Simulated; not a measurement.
# Electron bands of 1T-SbTeI, 1 layers

1T-SbTeI, 1 layers, with a = 4.190 Å in the plane. These bands were computed with LDA (a plane-wave cutoff of 420 eV and 12 × 12 × 1 k-points). Zero is the top of the valence band.

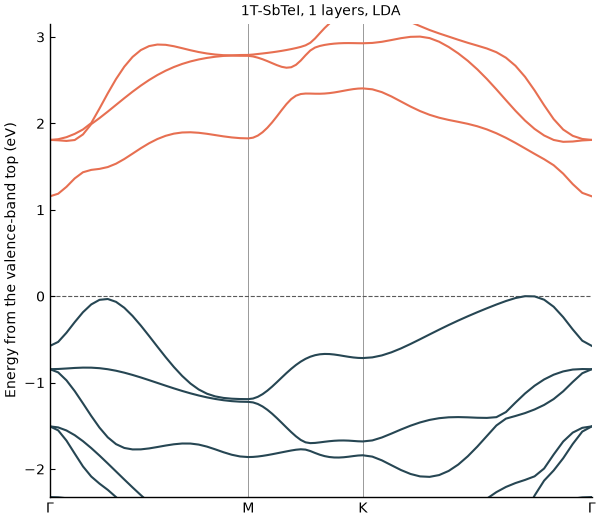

**Where on the path is the highest filled state?** Between Γ and K (about 29 % of the way from Γ).

**Where is the bottom of the conduction band?** At Γ.

**Is the gap on this path direct, and how large is it?** Indirect, 1.16 eV; the smallest vertical gap is 1.52 eV.

Gaps from LDA tend to fall short of measured ones, often by a third or more. Spin–orbit coupling is left out.

The run (SCF, bands and DOS (altered settings), LDA, SbTeI, 3 atoms, k-mesh 12×12×1, cutoff 420 eV) took 25 s on 2 threads of Intel Xeon Platinum 8488C (Sapphire Rapids), shared host.
